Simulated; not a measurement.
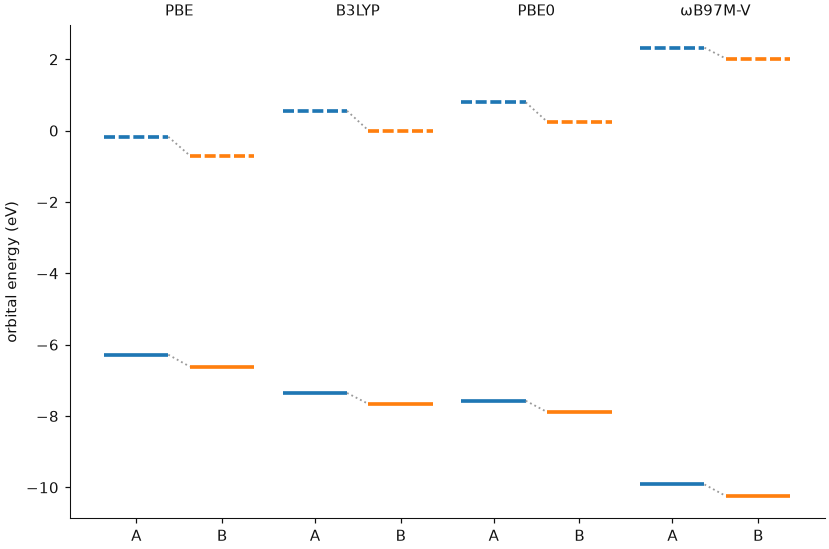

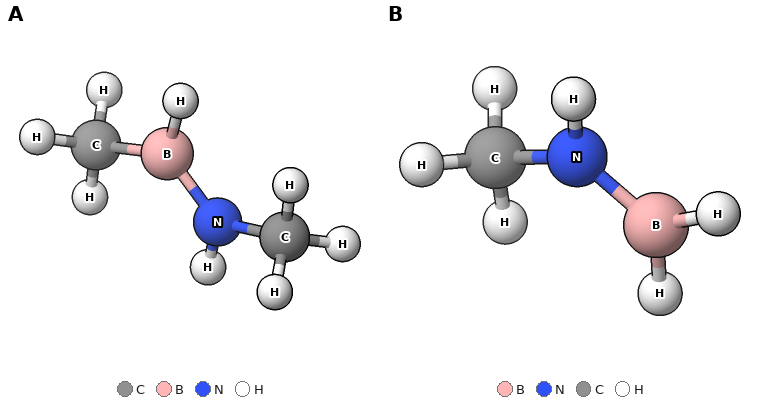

One change: A, C₂H₈BN (SMILES CBNC), becomes B, CH₆BN (SMILES BNC). CH₃ on B is replaced by H. HOMO (solid) and LUMO (dashed) computed in def2-TZVPP at PBE0-D4/def2-TZVP geometries, both minima by their frequencies, gas phase. Empty levels above zero depend strongly on the basis.

What does the change do to HOMO and LUMO?

Answer. PBE: the HOMO falls by 0.33 eV, the LUMO falls by 0.52 eV, and the separation goes from 6.11 to 5.92 eV. B3LYP: the HOMO falls by 0.31 eV, the LUMO falls by 0.55 eV, and the separation goes from 7.91 to 7.66 eV. PBE0: the HOMO falls by 0.32 eV, the LUMO falls by 0.54 eV, and the separation goes from 8.37 to 8.14 eV. ωB97M-V: the HOMO falls by 0.32 eV, the LUMO falls by 0.31 eV, and the separation goes from 12.24 to 12.26 eV.

Do the functionals agree on the effect?

Answer. They agree on the direction for both levels; the HOMO shift lies between −0.33 and −0.31 eV and the LUMO shift between −0.55 and −0.31 eV, while the separations themselves differ by up to 6.3 eV between functionals.

Note: one conformer of each flexible molecule.
